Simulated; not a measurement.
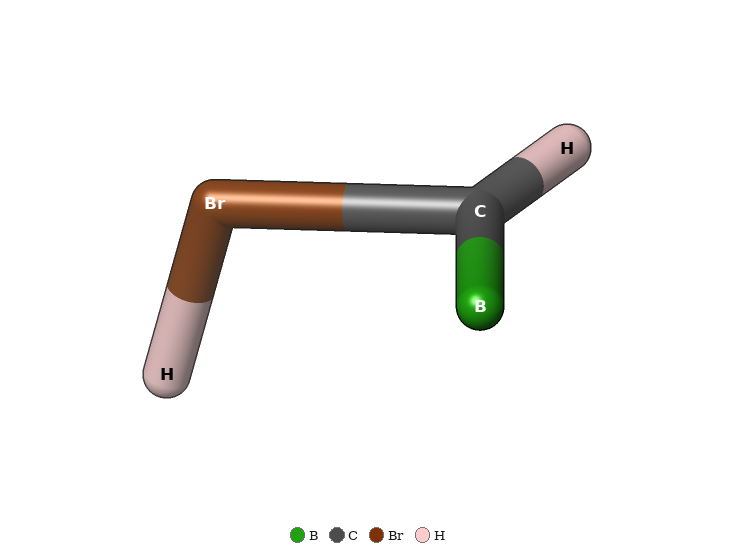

The geometry was computed by an optimisation with PBE0-D4/def2-TZVP. No frequency run is at hand to confirm it as a minimum. Method: RKS PBE0-D4/def2-TZVPP.

Computed properties:

The species is CH₂BBr.
- HOMO energy (Kohn–Sham orbital): −5.47 eV
- LUMO energy (Kohn–Sham orbital): −1.80 eV
- HOMO–LUMO gap: 3.67 eV

Cost: the PBE0-D4/def2-TZVPP run behind this (5 atoms in its input) took 1.6 s of wall time on 2 threads of Arm Neoverse V1. The host was shared, and the program was a development build.
